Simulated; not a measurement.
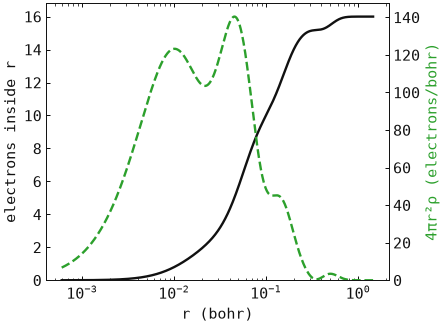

The Po⁶⁸⁺ ion; electrons: [Ne] 3s2 3p3 5s1 (open shells shared over both j by 2j + 1). All numbers are computed, not measured: Dirac Kohn-Sham, PBE, spin-unpolarised, spherical densities, finite nucleus (the in-house radial solver).

The plot shows the number of electrons inside radius r (solid) and the radial density 4πr²ρ (dashed).

What does the plot show?

The count levels off at 16 electrons. Half of them lie within 0.0695 bohr, 90 % within 0.218 bohr and 99 % within 0.620 bohr. The radial density has minima at 0.0217, 0.118 and 0.354 bohr, where the count stands at 2.1, 10.9 and 15.2; these part the shells that the density resolves.

Run time: the run behind this took 0.04 s of wall time on one thread (processor not recorded).
